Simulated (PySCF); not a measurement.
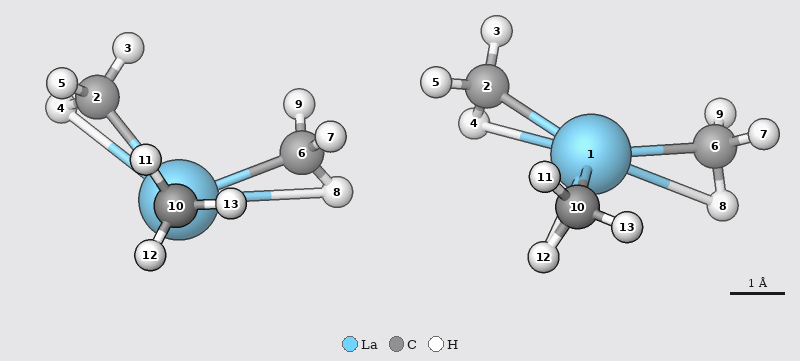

Two geometries of C3H9La, drawn at one scale. One is the start of a relaxation, the other its converged end. The picture is a ball-and-stick view, seen from a free direction.

Level of theory: PySCF, RKS r2SCAN, La def2-SVP with ECP46, C def2-SVP, H def2-SVP; non-relativistic Hamiltonian with scalar-relativistic core potentials; density fitting. Settings: symmetry kept (C3).

Question: Which of the two is the end point?

Answer: The left one is the relaxed one. The start is a saddle point found before, displaced along its imaginary mode. The energy falls by 7.92 kcal/mol in 17 geometry steps. The largest force component goes from 0.9 to 0.019 eV/Å. The atom that moves furthest after the best rigid fit is La1 (0.98 Å). Largest moves by element: La 0.98 Å, H 0.71 Å, C 0.28 Å. Among the contacts that change: La1–H12 2.959 → 3.118 Å, C10–H12 1.151 → 1.109 Å, C10–H11 1.142 → 1.108 Å, La1–C10 2.532 → 2.499 Å. Among the angles between lasting bonds that change: C2–La1–C6 119.6° → 104.0°, La1–C10–H12 100.0° → 113.9°, La1–C10–H11 119.8° → 111.3°. Cost: 2.6 min on 2 threads of AMD EPYC 7R43 64-Core Processor (Zen 3), with other jobs on the host, peak memory 2.2 GiB.
